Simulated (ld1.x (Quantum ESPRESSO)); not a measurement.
**A PAW potential for manganese, from input to tests**

Do these settings give a usable potential? It is generated, then checked for transferability, scattering, ghosts and hardness.

The numbers are computed with ld1.x (Quantum ESPRESSO) 7.5 (PBE, scalar-relativistic, spin-unpolarised reference atom).

## 1. The atom and the settings

The settings as typed:

* element: manganese (Mn, Z = 25)
* type: PAW
* frozen core: [Ne]
* valence charge: 15
* reference configuration: 3s2 3p6 3d5 4s1.5 4p0.5
* partial waves: 3s (bound): rcut 1.15, rcutus 1.45 bohr; 4s (bound): rcut 1.15, rcutus 1.45 bohr; 3p (bound): rcut 1.35, rcutus 1.70 bohr; 4p (bound): rcut 1.35, rcutus 1.70 bohr; 3d (bound): rcut 0.80, rcutus 1.10 bohr; 3d channel at 0.05 Ry: rcut 0.80, rcutus 1.10 bohr
* local potential: all-electron potential smoothed inside 1.00 bohr (lloc = -2)
* core correction: Bessel-smoothed model core inside 0.50 bohr
* augmentation charge: PSQ, inside the norm-conserving radii

An earlier all-electron run gives the scale for the radii.

All-electron outer shells of the reference configuration (PBE, scalar-relativistic, ld1.x):

```
shell  level (eV)  outermost node (bohr)  outermost maximum (bohr)
   2s     -744.76                   0.08                      0.23
   2p     -631.00                      –                      0.19
   3s      -86.73                   0.34                      0.74
   3p      -55.44                   0.31                      0.75
   3d       -7.59                      –                      0.76
   4s       -5.63                   1.05                      2.47
   4p       -1.77                   1.16                      3.34
```

## 2. Generating the potential

The input, Mn.in:

```
 &input
   title='Mn', zed=25., rel=1, dft='PBE', iswitch=3,
   config='[Ar] 3d5 4s1.5 4p0.5',
   nld=3, rlderiv=1.85, eminld=-8.0, emaxld=5.0, deld=0.04
 /
 &inputp
   pseudotype=3, lpaw=.true., tm=.true., lloc=-2, rcloc=1.00,
   nlcc=.true., new_core_ps=.true., rcore=0.50,
   which_augfun='PSQ', rmatch_augfun_nc=.true.,
   file_pseudopw='Mn.UPF', file_wfcaegen='ae.wfc', file_wfcncgen='nc.wfc', file_beta='beta', file_chi='chi', file_wfcusgen='us.wfc'
 /
6
3S  1  0   2.00   0.00  1.15  1.45  0.0
4S  2  0   1.50   0.00  1.15  1.45  0.0
3P  2  1   6.00   0.00  1.35  1.70  0.0
4P  3  1   0.50   0.00  1.35  1.70  0.0
3D  3  2   5.00   0.00  0.80  1.10  0.0
3D  3  2   0.00   0.05  0.80  1.10  0.0
 &test
   configts(1)='3s2 3p6 3d5 4s1.5 4p0.5'
 /
```

On the command line:

```sh
$ ld1.x < Mn.in > Mn.out
```

Output in Mn.out (without the banner and most projector matrices):

```text
     Program LD1 v.7.5
     --------------------------- All-electron run ----------------------------

     Mn
     scalar relativistic calculation

     atomic number is 25.00
     dft =PBE   lsd =0 sic =0 latt =0  beta=0.20 tr2=1.0E-14
     Exchange-correlation= PBE
                           (   1   4   3   4   0   0   0)
     mesh =1187 r(mesh) = 100.09544 a.u. xmin = -7.00 dx = 0.01250
     1 Ry =  13.60569312 eV, c = 137.03599908

     n l     nl                  e(Ry)          e(Ha)          e(eV)
     1 0     1S 1( 2.00)      -472.6258      -236.3129     -6430.4020
     2 0     2S 1( 2.00)       -54.7385       -27.3693      -744.7558
     2 1     2P 1( 6.00)       -46.3776       -23.1888      -630.9991
     3 0     3S 1( 2.00)        -6.3743        -3.1871       -86.7261
     3 1     3P 1( 6.00)        -4.0749        -2.0375       -55.4424
     3 2     3D 1( 5.00)        -0.5577        -0.2788        -7.5874
     4 0     4S 1( 1.50)        -0.4139        -0.2070        -5.6315
     4 1     4P 1( 0.50)        -0.1302        -0.0651        -1.7716

     final scf error:  4.3E-15 reached in  27 iterations

     Etot =   -2316.454680 Ry,   -1158.227340 Ha,  -31516.971508 eV

     Ekin =    2342.020502 Ry,    1171.010251 Ha,   31864.812244 eV
     Encl =   -5528.285436 Ry,   -2764.142718 Ha,  -75216.155139 eV
     Eh   =     973.604001 Ry,     486.802000 Ha,   13246.557261 eV
     Exc  =    -103.793747 Ry,     -51.896874 Ha,   -1412.185874 eV

     normalization and overlap integrals

     s(1S/1S) =  1.000000  <r> =   0.0609  <r2> =    0.0050  r(max) =   0.0400
     s(2S/2S) =  1.000000  <r> =   0.2794  <r2> =    0.0922  r(max) =   0.2331
     s(2P/2P) =  1.000000  <r> =   0.2471  <r2> =    0.0751  r(max) =   0.1885
     s(3S/3S) =  1.000000  <r> =   0.8516  <r2> =    0.8372  r(max) =   0.7361
     s(3P/3P) =  1.000000  <r> =   0.9042  <r2> =    0.9647  r(max) =   0.7547
     s(3D/3D) =  1.000000  <r> =   1.2138  <r2> =    1.9856  r(max) =   0.7642
     s(4S/4S) =  1.000000  <r> =   3.0507  <r2> =   10.8070  r(max) =   2.4747
     s(4P/4P) =  1.000000  <r> =   4.4028  <r2> =   23.2315  r(max) =   3.3405

     ------------------------ End of All-electron run ------------------------

     --------------------- Generating PAW atomic setup --------------------

      Generating local potential from pseudized AE potential:
      Matching radius rcloc =   1.0000
      Enforcing V''(0)=0 (lloc=-2)

      Local pseudo, rcloc= 1.006 Estimated cut-off energy=    30.86 Ry

      Computing core charge for nlcc:

       r > 0.51 : true rho core
      Core charge pseudized with two Bessel functions
      Integrated core pseudo-charge :   4.82
      Wfc-us  3S rcutus= 1.464  Estimated cut-off energy=    25.49 Ry
      Wfc-us  4S rcutus= 1.464  Estimated cut-off energy=    52.34 Ry
      Wfc-us  3P rcutus= 1.701  Estimated cut-off energy=    29.73 Ry
      Wfc-us  4P rcutus= 1.701  Estimated cut-off energy=    56.41 Ry
      Wfc-us  3D rcutus= 1.112  Estimated cut-off energy=    91.79 Ry
      Wfc-us  3D rcutus= 1.112  Estimated cut-off energy=    94.10 Ry

     Required augmentation: PSQ   radius:    1.700000

     Q pseudized with Bessel functions
     Expected ecutrho=     626.1331 due to l1=  2   l2=  2

     Estimated PAW energy = -285.697582 Ryd

     The PAW screened D coefficients
     4.42181     3.05740     0.00000     0.00000     0.00000     0.00000
     3.05740     1.24181     0.00000     0.00000     0.00000     0.00000
     0.00000     0.00000    -2.39777     0.49477     0.00000     0.00000
     0.00000     0.00000     0.49477    -0.01730     0.00000     0.00000
     0.00000     0.00000     0.00000     0.00000    -1.95439    -1.33624
     0.00000     0.00000     0.00000     0.00000    -1.33624    -0.91130

     The PAW descreened D coefficients (US)
     1.55595    -0.52879     0.00000     0.00000     0.00000     0.00000
    -0.52879    -1.07693     0.00000     0.00000     0.00000     0.00000
     0.00000     0.00000     4.09682    -0.29868     0.00000     0.00000
     0.00000     0.00000    -0.29868    -1.87571     0.00000     0.00000
     0.00000     0.00000     0.00000     0.00000     0.36919     0.32998
     0.00000     0.00000     0.00000     0.00000     0.32998     0.28272

     ------------------- End of pseudopotential generation -------------------

     [... the all-electron block is printed once more ...]


     Computing logarithmic derivative in   1.84484
     Computing logarithmic derivative in   1.84484
     Computing the partial wave expansion
     R is outside the sphere for l=    0 j= 0.00
     R is outside the sphere for l=    0 j= 0.00
     R is outside the sphere for l=    1 j= 0.00
     R is outside the sphere for l=    1 j= 0.00
     R is outside the sphere for l=    2 j= 0.00
     R is outside the sphere for l=    2 j= 0.00

     ---------------------- Testing the pseudopotential ----------------------

     Mn
     scalar relativistic calculation

     atomic number is 25.00   valence charge is 15.00
     dft = SLA  PW   PBX  PBC   lsd =0 sic =0 latt =0  beta=0.20 tr2=1.0E-14
     mesh =1187 r(mesh) = 100.09544 xmin = -7.00 dx = 0.01250

     n l     nl             e AE (Ry)        e PS (Ry)    De AE-PS (Ry)
     1 0     3S   1( 2.00)       -6.37425       -6.37421       -0.00005
     2 1     3P   1( 6.00)       -4.07494       -4.07490       -0.00004
     3 2     3D   1( 5.00)       -0.55766       -0.55763       -0.00003
     2 0     4S   1( 1.50)       -0.41391       -0.41390       -0.00001
     3 1     4P   1( 0.50)       -0.13021       -0.13021       -0.00000

     eps = 5.6E-16  iter =  6

     Etot =   -2316.454680 Ry,   -1158.227340 Ha,  -31516.971508 eV
     Etotps =  -285.697575 Ry,    -142.848788 Ha,   -3887.113533 eV

     Ekin =     237.432458 Ry,     118.716229 Ha,    3230.433157 eV
     Encl =    -593.556331 Ry,    -296.778165 Ha,   -8075.745287 eV
     Ehrt =     174.220164 Ry,      87.110082 Ha,    2370.386090 eV
     Ecxc =    -103.793866 Ry,     -51.896933 Ha,   -1412.187493 eV
     (Ecc =     -18.709043 Ry,      -9.354522 Ha,    -254.549500 eV)

     ---------------------- End of pseudopotential test ----------------------
```

Run time: 1.4 s. Hardware: 1 thread of Neoverse-V2, shared host. (Generation and the later configuration tests together.)

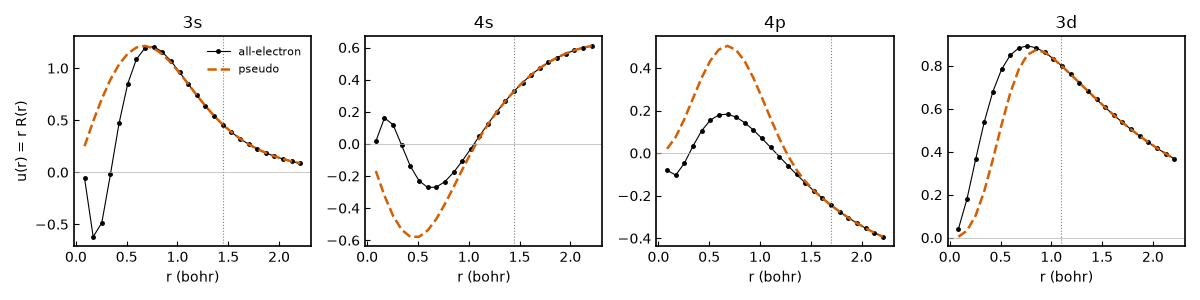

Bound waves of the atom and their pseudo partners (3s, 4s, 4p, 3d), with the matching radii dotted. The curves join 26 sampled radii, too few to resolve the innermost nodes.

## 3. Transferability test

The input, Mn.test.in:

```
 &input
   title='Mn', zed=25., rel=1, dft='PBE', iswitch=2,
   config='[Ar] 3d5 4s1.5 4p0.5'
 /
 &test
   file_pseudo='Mn.UPF', nconf=8,
   configts(1)='3s2 3p6 3d5 4s1.5 4p0.5',
   configts(2)='3s2 3p6 3d5 4s2 4p0',
   configts(3)='3s2 3p6 3d5 4s1 4p0',
   configts(4)='3s2 3p6 3d5 4s0 4p0',
   configts(5)='3s2 3p6 3d5 4s1.5 4p0',
   configts(6)='3s2 3p6 3d5 4s0 4p2',
   configts(7)='3s2 3p5 3d5 4s2 4p0',
   configts(8)='3s2 3p6 3d6 4s0 4p0'
 /
```

On the command line:

```sh
$ ld1.x < Mn.test.in > Mn.test.out
```

Mn.test.out, the pseudopotential blocks:

```text
     ---------------------- Testing the pseudopotential ----------------------

     Mn
     scalar relativistic calculation

     atomic number is 25.00   valence charge is 15.00
     dft =SLA  PW   PBX  PBC   lsd =0 sic =0 latt =0  beta=0.20 tr2=1.0E-14
     mesh =1187 r(mesh) = 100.09544 xmin = -7.00 dx = 0.01250

     n l     nl             e AE (Ry)        e PS (Ry)    De AE-PS (Ry)
     1 0     3S   1( 2.00)       -6.37425       -6.37421       -0.00005
     2 1     3P   1( 6.00)       -4.07494       -4.07490       -0.00004
     3 2     3D   1( 5.00)       -0.55766       -0.55763       -0.00003
     2 0     4S   1( 1.50)       -0.41391       -0.41390       -0.00001
     3 1     4P   1( 0.50)       -0.13021       -0.13021       -0.00000

     eps = 5.6E-16  iter =  6

     Etot =   -2316.454680 Ry,   -1158.227340 Ha,  -31516.971508 eV
     Etotps =  -285.697575 Ry,    -142.848788 Ha,   -3887.113533 eV

     Ekin =     237.432458 Ry,     118.716229 Ha,    3230.433157 eV
     Encl =    -593.556331 Ry,    -296.778165 Ha,   -8075.745287 eV
     Ehrt =     174.220164 Ry,      87.110082 Ha,    2370.386090 eV
     Ecxc =    -103.793866 Ry,     -51.896933 Ha,   -1412.187493 eV
     (Ecc =     -18.709043 Ry,      -9.354522 Ha,    -254.549500 eV)

     ---------------------- End of pseudopotential test ----------------------

     ---------------------- Testing the pseudopotential ----------------------

     Mn
     [...]
     n l     nl             e AE (Ry)        e PS (Ry)    De AE-PS (Ry)
     1 0     3S   1( 2.00)       -6.31200       -6.31288        0.00088
     2 1     3P   1( 6.00)       -4.01252       -4.01335        0.00084
     3 2     3D   1( 5.00)       -0.49765       -0.49822        0.00057
     2 0     4S   1( 2.00)       -0.37535       -0.37527       -0.00008
     3 1     4P   1( 0.00)       -0.10072       -0.10103        0.00030

     eps = 8.7E-15  iter =  9

     Etot =   -2316.594182 Ry,   -1158.297091 Ha,  -31518.869530 eV
     Etotps =  -285.837068 Ry,    -142.918534 Ha,   -3889.011434 eV
     dEtot_ae =      -0.139502 Ry
     dEtot_ps =      -0.139493 Ry,   Delta E=      -0.000009 Ry

     [...]
     ---------------------- End of pseudopotential test ----------------------

     ---------------------- Testing the pseudopotential ----------------------

     Mn
     [...]
     n l     nl             e AE (Ry)        e PS (Ry)    De AE-PS (Ry)
     1 0     3S   1( 2.00)       -6.91644       -6.91606       -0.00039
     2 1     3P   1( 6.00)       -4.61791       -4.61754       -0.00037
     3 2     3D   1( 5.00)       -1.09569       -1.09541       -0.00029
     2 0     4S   1( 1.00)       -0.87298       -0.87302        0.00004
     3 1     4P   1( 0.00)       -0.52869       -0.53138        0.00269

     eps = 3.7E-15  iter = 10

     Etot =   -2315.975618 Ry,   -1157.987809 Ha,  -31510.453542 eV
     Etotps =  -285.218467 Ry,    -142.609234 Ha,   -3880.594939 eV
     dEtot_ae =       0.479062 Ry
     dEtot_ps =       0.479108 Ry,   Delta E=      -0.000046 Ry

     [...]
     ---------------------- End of pseudopotential test ----------------------

     ---------------------- Testing the pseudopotential ----------------------

     Mn
     [...]
     n l     nl             e AE (Ry)        e PS (Ry)    De AE-PS (Ry)
     1 0     3S   1( 2.00)       -7.62193       -7.62035       -0.00158
     2 1     3P   1( 6.00)       -5.32345       -5.32194       -0.00151
     3 2     3D   1( 5.00)       -1.78734       -1.78617       -0.00117
     2 0     4S   1( 0.00)       -1.42860       -1.42872        0.00012
     3 1     4P   1( 0.00)       -1.02115       -1.04237        0.02123  !

     eps = 3.7E-15  iter = 11

     Etot =   -2314.829120 Ry,   -1157.414560 Ha,  -31494.854637 eV
     Etotps =  -284.071787 Ry,    -142.035893 Ha,   -3864.993556 eV
     dEtot_ae =       1.625560 Ry
     dEtot_ps =       1.625788 Ry,   Delta E=      -0.000228 Ry

     [...]
     ---------------------- End of pseudopotential test ----------------------

     ---------------------- Testing the pseudopotential ----------------------

     Mn
     [...]
     n l     nl             e AE (Ry)        e PS (Ry)    De AE-PS (Ry)
     1 0     3S   1( 2.00)       -6.60031       -6.60059        0.00028
     2 1     3P   1( 6.00)       -4.30135       -4.30162        0.00027
     3 2     3D   1( 5.00)       -0.78360       -0.78377        0.00017
     2 0     4S   1( 1.50)       -0.61587       -0.61585       -0.00002
     3 1     4P   1( 0.00)       -0.30421       -0.30442        0.00021

     eps = 1.1E-15  iter =  9

     Etot =   -2316.347180 Ry,   -1158.173590 Ha,  -31515.508893 eV
     Etotps =  -285.590067 Ry,    -142.795034 Ha,   -3885.650811 eV
     dEtot_ae =       0.107500 Ry
     dEtot_ps =       0.107508 Ry,   Delta E=      -0.000008 Ry

     [...]
     ---------------------- End of pseudopotential test ----------------------

     ---------------------- Testing the pseudopotential ----------------------

     Mn
     [...]
     n l     nl             e AE (Ry)        e PS (Ry)    De AE-PS (Ry)
     1 0     3S   1( 2.00)       -6.53695       -6.50156       -0.03540  !
     2 1     3P   1( 6.00)       -4.23785       -4.20416       -0.03369  !
     3 2     3D   1( 5.00)       -0.71261       -0.68535       -0.02726  !
     2 0     4S   1( 0.00)       -0.50652       -0.49895       -0.00757  !
     3 1     4P   1( 2.00)       -0.20048       -0.19795       -0.00254

     eps = 4.3E-16  iter = 16

     Etot =   -2316.011362 Ry,   -1158.005681 Ha,  -31510.939855 eV
     Etotps =  -285.257185 Ry,    -142.628593 Ha,   -3881.121721 eV
     dEtot_ae =       0.443318 Ry
     dEtot_ps =       0.440390 Ry,   Delta E=       0.002928 Ry

     [...]
     ---------------------- End of pseudopotential test ----------------------

     ---------------------- Testing the pseudopotential ----------------------

     Mn
     [...]
     n l     nl             e AE (Ry)        e PS (Ry)    De AE-PS (Ry)
     1 0     3S   1( 2.00)       -7.46049       -7.47903        0.01854  !
     2 1     3P   1( 5.00)       -5.14395       -5.16047        0.01652  !
     3 2     3D   1( 5.00)       -1.54863       -1.56333        0.01470  !
     2 0     4S   1( 2.00)       -1.00575       -1.00551       -0.00024
     3 1     4P   1( 0.00)       -0.61721       -0.68250        0.06530  !

     eps = 6.7E-15  iter = 10

     Etot =   -2312.038765 Ry,   -1156.019383 Ha,  -31456.889927 eV
     Etotps =  -281.271981 Ry,    -140.635991 Ha,   -3826.900263 eV
     dEtot_ae =       4.415915 Ry
     dEtot_ps =       4.425594 Ry,   Delta E=      -0.009679 Ry

     [...]
     ---------------------- End of pseudopotential test ----------------------

     ---------------------- Testing the pseudopotential ----------------------

     Mn
     [...]
     n l     nl             e AE (Ry)        e PS (Ry)    De AE-PS (Ry)
     1 0     3S   1( 2.00)       -6.53895       -6.53271       -0.00624  !
     2 1     3P   1( 6.00)       -4.25272       -4.24618       -0.00654  !
     3 2     3D   1( 6.00)       -0.78680       -0.78359       -0.00321
     2 0     4S   1( 0.00)       -0.76259       -0.76448        0.00189
     3 1     4P   1( 0.00)       -0.45155       -0.49187        0.04031  !

     eps = 1.7E-15  iter = 12

     Etot =   -2316.093436 Ry,   -1158.046718 Ha,  -31512.056536 eV
     Etotps =  -285.332788 Ry,    -142.666394 Ha,   -3882.150346 eV
     dEtot_ae =       0.361244 Ry
     dEtot_ps =       0.364788 Ry,   Delta E=      -0.003544 Ry

     [...]
     ---------------------- End of pseudopotential test ----------------------
```

The tests as a table, with energies relative to 3s2 3p6 3d5 4s1.5 4p0.5.

```tsv
valence configuration	charge	ΔE all-electron (eV)	error AE − PS (meV)
3s2 3p6 3d5 4s2 4p0	0	-1.898	-0.1
3s2 3p6 3d5 4s1 4p0	+1	6.518	-0.6
3s2 3p6 3d5 4s0 4p0	+2	22.117	-3.1
3s2 3p6 3d5 4s1.5 4p0	+0.5	1.463	-0.1
3s2 3p6 3d5 4s0 4p2	0	6.032	+40
3s2 3p5 3d5 4s2 4p0	+1	60.082	-132
3s2 3p6 3d6 4s0 4p0	+1	4.915	-48
```

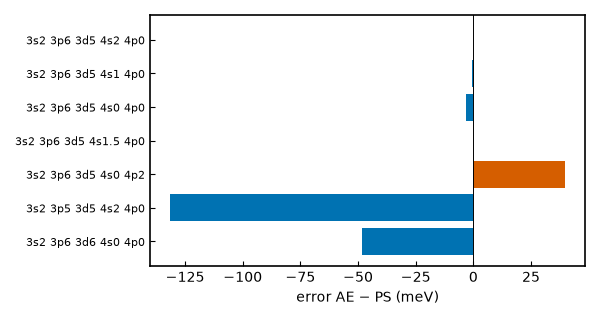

Error of the potential in each test configuration.

## 4. Logarithmic derivatives

Taken from the files of the generation run. The phase is arctan(r·u′/u) with u = r·R, unwrapped, with energies in Ry. A pole is an energy at which the radial function vanishes at the test radius. The pseudo phase is shifted by a multiple of π to meet the all-electron one at the reference energy. Levels narrower than the energy grid can be missing from the poles. Left out: p, where the overlap operator is not positive , so their phases aren't trusted. The last column is the largest difference on the grid between −1 and +1 Ry.

| channel | radius (bohr) | reference (Ry) | poles AE | poles PS | window around the reference with phases within 0.05 rad (Ry) | largest difference near zero (rad) |
| --- | --- | --- | --- | --- | --- | --- |
| s | 1.84 | -0.41 | -6.19 | -6.19 | the whole range | 0.001 |
| d | 1.84 | -0.56 | 0.11 | 0.11 | the whole range | 0.000 |

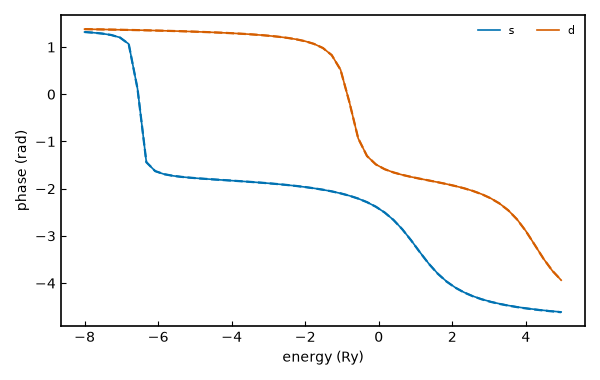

Phases by channel: all-electron solid, pseudo dashed.

## 5. Cutoff and ghost test in a Bessel basis

This step uses the generator's waves and projectors in a separate script. Basis: spherical Bessel functions vanishing at 20 bohr, q² up to the cutoff; potential fixed at the reference.

No cutoffs are read. The overlap operator is not positive in p (lowest eigenvalue -46.250), so the test is not defined there. The ghost test is not conclusive.

## 6. Outcome

| quantity | value |
| --- | --- |
| cutoffs | not determined |
| bound ghosts | not determined |
| largest test error (AE − PS) | -132 meV, for 3s2 3p5 3d5 4s2 4p0 |
| largest phase difference near zero energy, channels read | 0.001 rad |
| lowest eigenvalue of the overlap (Bessel basis) | -46.250 (p) |
| density cutoff estimated by the generator | 626 Ry |

In words: The overlap operator is not positive definite in p, so a plane-wave run would break down once the basis is large enough. The worst unpolarised test, 3s2 3p5 3d5 4s2 4p0, is off by 132 meV on 60.1 eV; by total energies transferability rates as fair for so large an energy. That test lies far up in energy; among those under 40 eV, nearer to bonding, the largest error is 48 meV. No cutoffs are read. Ghosts could not be judged. Near zero energy the phases of the channels with partial waves that could be evaluated agree within 0.001 rad. These are tests on the free atom; a crystal test is still owed.
